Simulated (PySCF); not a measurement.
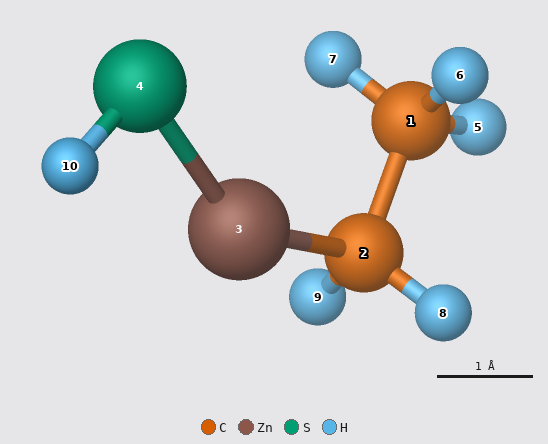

Fig. 1: The starting structure (ball-and-stick view, seen at a tilt; atoms are numbered from 1 in the order of the input). Sticks mark near contacts. Bond lengths as drawn: C–C 1.52 Å, C–H 1.09 Å, C–Zn 2.05 Å, H–S 1.32 Å and S–Zn 2.30 Å.

**Geometry relaxation of C₂H₆SZn**

System: C₂H₆SZn, SMILES C[CH2][Zn][SH].
Method: PBE0-D3(BJ)/def2-SVPD geometry optimisation, gas phase (PySCF 2.14.0).

**The input**
```
{"job": {"xc": "PBE0", "basis": "def2-SVPD", "d3": "d3bj", "grid": 2, "kind": "geom"}, "charge": 0, "multiplicity": 1}
C     -0.733756     1.160383     0.353387
C     -0.430710     0.397122    -0.929118
Zn     0.755139    -1.183640    -0.399512
S      1.800053    -2.287783     1.329140
H     -1.373775     2.017256     0.134217
H      0.176928     1.536966     0.818895
H     -1.256157     0.534077     1.076433
H      0.071825     1.046425    -1.641824
H     -1.355627     0.055594    -1.387394
H      2.346080    -3.276401     0.645776
```

The first line tells a small driver script what to run in PySCF; the rest is the geometry in Å.

Machine: 1 CPU thread, shared host.

Command:
```bash
OMP_NUM_THREADS=1 python <driver script> task.json out
```

**The program's output**
```
step   0  E = -2256.53064128  max force = 0.018476
step   1  E = -2256.53733230  max force = 0.008412
step   2  E = -2256.53928168  max force = 0.005786
step   3  E = -2256.54076468  max force = 0.004726
step   4  E = -2256.54164291  max force = 0.004452
step   5  E = -2256.54200296  max force = 0.001272
step   6  E = -2256.54202575  max force = 0.000357
step   7  E = -2256.54202735  max force = 0.000151
optimisation converged
```

**Trajectory as extended XYZ (Å, eV, eV/Å), 8 frames, from step=0 to step=7**
```
10
Properties=species:S:1:pos:R:3:forces:R:3 step=0 energy=-61403.32635
C    -0.7338    1.1604    0.3534    0.0996  -0.2365  -0.3404
C    -0.4307    0.3971   -0.9291    0.6556  -0.8328   0.4249
Zn    0.7551   -1.1836   -0.3995   -0.2711   0.5535   0.7274
S     1.8000   -2.2878    1.3291   -0.6761   0.9501  -0.2716
H    -1.3738    2.0173    0.1342   -0.2133   0.3196   0.0373
H     0.1769    1.5370    0.8189    0.2146   0.1389   0.2429
H    -1.2562    0.5341    1.0764   -0.1377  -0.1084   0.3080
H     0.0718    1.0464   -1.6418    0.2508   0.1347  -0.3507
H    -1.3556    0.0556   -1.3874   -0.2875  -0.2417  -0.2594
H     2.3461   -3.2764    0.6458    0.3650  -0.6774  -0.5186
10
Properties=species:S:1:pos:R:3:forces:R:3 step=1 energy=-61403.50842
C    -0.7647    1.2025    0.3442   -0.0180  -0.0297  -0.1935
C    -0.4021    0.3659   -0.8829    0.3371  -0.4326   0.2197
Zn    0.7460   -1.1343   -0.2431   -0.1088   0.2345   0.3550
S     1.8471   -2.3607    1.2936   -0.2099   0.2479  -0.2771
H    -1.4078    2.0497    0.0629   -0.0477   0.0848   0.0435
H     0.1259    1.6189    0.8325    0.0250   0.0375   0.0865
H    -1.3128    0.6144    1.0918   -0.0212   0.0054   0.0959
H     0.1280    0.9789   -1.6225    0.0694  -0.0120  -0.1004
H    -1.3096   -0.0173   -1.3664   -0.0343  -0.0852  -0.0845
H     2.3500   -3.3180    0.4899    0.0084  -0.0505  -0.1451
10
Properties=species:S:1:pos:R:3:forces:R:3 step=2 energy=-61403.56146
C    -0.7752    1.2160    0.3408   -0.0521   0.0324  -0.1515
C    -0.3791    0.3392   -0.8514    0.0926  -0.1240   0.0415
Zn    0.7426   -1.1146   -0.1823   -0.0011   0.0684   0.2976
S     1.8513   -2.3679    1.2741   -0.0061  -0.0199  -0.1493
H    -1.4174    2.0555    0.0267   -0.0008   0.0089   0.0193
H     0.0998    1.6549    0.8423    0.0036  -0.0021   0.0150
H    -1.3366    0.6539    1.1016    0.0044  -0.0011   0.0144
H     0.1675    0.9250   -1.6051   -0.0069   0.0138  -0.0229
H    -1.2701   -0.0711   -1.3495   -0.0155   0.0081  -0.0218
H     2.3172   -3.2908    0.4028   -0.0181   0.0156  -0.0422
10
Properties=species:S:1:pos:R:3:forces:R:3 step=3 energy=-61403.60182
C    -0.8052    1.2534    0.3245   -0.0550   0.0788  -0.0018
C    -0.3467    0.3061   -0.7871   -0.1023   0.1117  -0.1335
Zn    0.7549   -1.0992   -0.0518   -0.0202   0.0569   0.1197
S     1.9000   -2.4357    1.2421    0.1821  -0.2430   0.0215
H    -1.4417    2.0692   -0.0602    0.0280  -0.0452  -0.0117
H     0.0414    1.7330    0.8406   -0.0107  -0.0243  -0.0289
H    -1.3924    0.7362    1.0997    0.0167  -0.0048  -0.0354
H     0.2207    0.8540   -1.5572   -0.0315   0.0018   0.0214
H    -1.2136   -0.1396   -1.3022    0.0115   0.0331   0.0146
H     2.2827   -3.2774    0.2516   -0.0184   0.0350   0.0341
10
Properties=species:S:1:pos:R:3:forces:R:3 step=4 energy=-61403.62572
C    -0.8388    1.2911    0.3076   -0.0343   0.0685   0.0623
C    -0.3231    0.2857   -0.7235   -0.1247   0.1450  -0.1311
Zn    0.7774   -1.0878    0.0737   -0.0491   0.0699   0.0128
S     1.9748   -2.5168    1.2059    0.1693  -0.2289   0.0540
H    -1.4681    2.0743   -0.1489    0.0286  -0.0478  -0.0229
H    -0.0207    1.8118    0.8304   -0.0068  -0.0271  -0.0430
H    -1.4504    0.8135    1.0895    0.0165  -0.0110  -0.0488
H     0.2604    0.8005   -1.5056   -0.0141  -0.0071   0.0378
H    -1.1664   -0.1940   -1.2490    0.0208   0.0147   0.0322
H     2.2548   -3.2782    0.1199   -0.0061   0.0238   0.0466
10
Properties=species:S:1:pos:R:3:forces:R:3 step=5 energy=-61403.63551
C    -0.8627    1.3193    0.2932   -0.0092   0.0291   0.0541
C    -0.3107    0.2778   -0.6790   -0.0509   0.0649  -0.0569
Zn    0.7926   -1.0821    0.1604   -0.0150   0.0133  -0.0184
S     2.0275   -2.5832    1.1841    0.0424  -0.0654   0.0101
H    -1.4830    2.0738   -0.2180    0.0088  -0.0161  -0.0125
H    -0.0629    1.8672    0.8146   -0.0017  -0.0088  -0.0207
H    -1.4927    0.8671    1.0743    0.0031  -0.0043  -0.0216
H     0.2864    0.7689   -1.4656    0.0096  -0.0092   0.0217
H    -1.1368   -0.2263   -1.2081    0.0109  -0.0087   0.0227
H     2.2422   -3.2825    0.0442    0.0019   0.0051   0.0215
10
Properties=species:S:1:pos:R:3:forces:R:3 step=6 energy=-61403.63613
C    -0.8658    1.3257    0.2920   -0.0004   0.0052   0.0121
C    -0.3106    0.2796   -0.6733   -0.0105   0.0184  -0.0062
Zn    0.7924   -1.0844    0.1691   -0.0015  -0.0021  -0.0092
S     2.0309   -2.5991    1.1819   -0.0017  -0.0039  -0.0007
H    -1.4832    2.0756   -0.2289    0.0009  -0.0019  -0.0031
H    -0.0674    1.8763    0.8116    0.0006  -0.0016  -0.0058
H    -1.4997    0.8770    1.0712   -0.0002  -0.0016  -0.0058
H     0.2909    0.7659   -1.4589    0.0082  -0.0035   0.0071
H    -1.1344   -0.2282   -1.2015    0.0021  -0.0070   0.0088
H     2.2469   -3.2883    0.0369    0.0024  -0.0020   0.0028
10
Properties=species:S:1:pos:R:3:forces:R:3 step=7 energy=-61403.63618
C    -0.8652    1.3276    0.2921    0.0008   0.0000  -0.0018
C    -0.3111    0.2807   -0.6729    0.0009   0.0027   0.0051
Zn    0.7900   -1.0866    0.1681    0.0016  -0.0039  -0.0023
S     2.0259   -2.6041    1.1821   -0.0077   0.0040  -0.0027
H    -1.4813    2.0776   -0.2301   -0.0004   0.0013   0.0000
H    -0.0661    1.8772    0.8112    0.0004   0.0005   0.0001
H    -1.5003    0.8794    1.0704   -0.0004   0.0002   0.0000
H     0.2926    0.7656   -1.4575    0.0038  -0.0010   0.0004
H    -1.1350   -0.2271   -1.2006   -0.0002  -0.0025   0.0014
H     2.2505   -3.2903    0.0372    0.0013  -0.0013  -0.0003
```

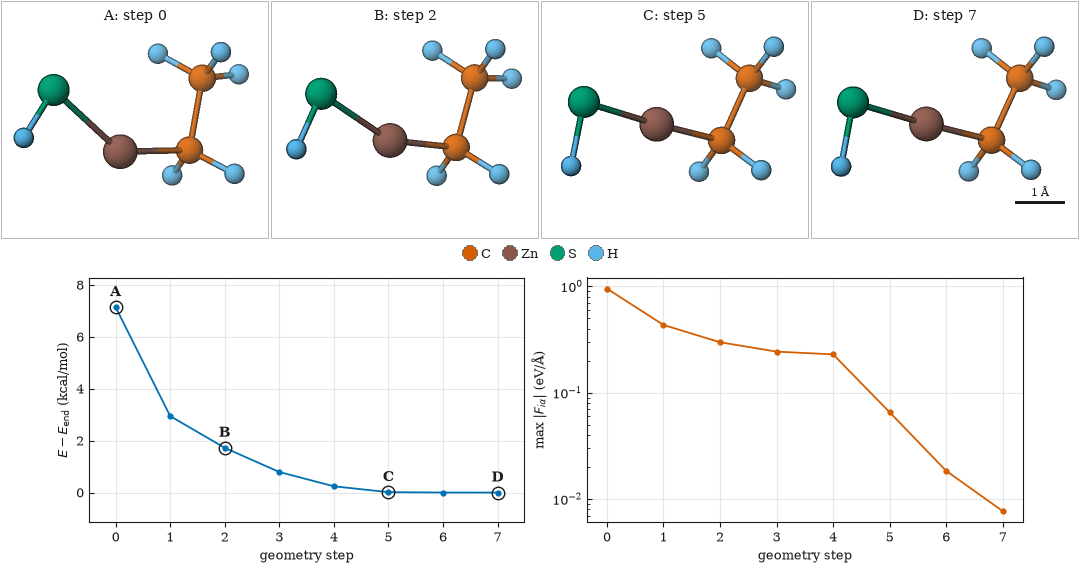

Fig. 2: Frames of the relaxation (ball-and-stick view, seen at a tilt) above the curves, on which the letters mark them (steps are counted from 0).

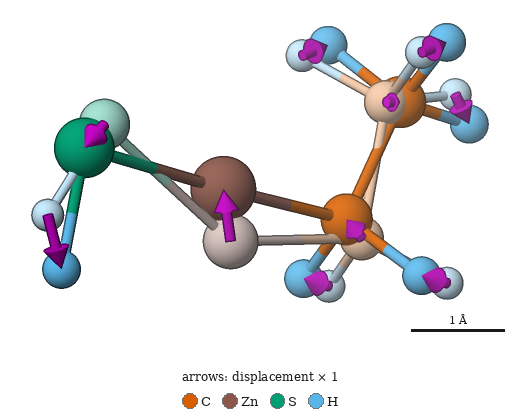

Fig. 3: Start (faint) and end (solid) with the displacements as pink arrows, at true length (ball-and-stick view, seen at a tilt). The two geometries are laid on each other by the best rigid fit. The energy falls by 7.14 kcal/mol in 7 geometry steps. The largest force component goes from 0.95 to 0.0077 eV/Å. H10 moves most after the best rigid fit: 0.62 Å. Largest moves by element: H 0.62 Å, Zn 0.57 Å, S 0.42 Å, C 0.31 Å. Among the contacts that change: C2–Zn3 2.046 → 1.947 Å, Zn3–S4 2.302 → 2.204 Å, S4–H10 1.320 → 1.354 Å, C1–H5 1.092 → 1.102 Å. Among the angles that change: C2–Zn3–S4 145.9° → 178.2°, C1–C2–Zn3 106.5° → 114.4°, Zn3–S4–H10 99.1° → 93.0°. (Atoms are counted from 1 in the order of the input.)

**Summary**

| quantity | value |
| --- | --- |
| outcome | converged |
| total energy | −2256.542027 hartree |
| dipole moment | 2.11 D |
| point group | Cs |
| wall time | 75 s |
| peak memory | 0.66 GiB |

Hardware used: one thread of Arm Neoverse V2. The machine was shared with other jobs.
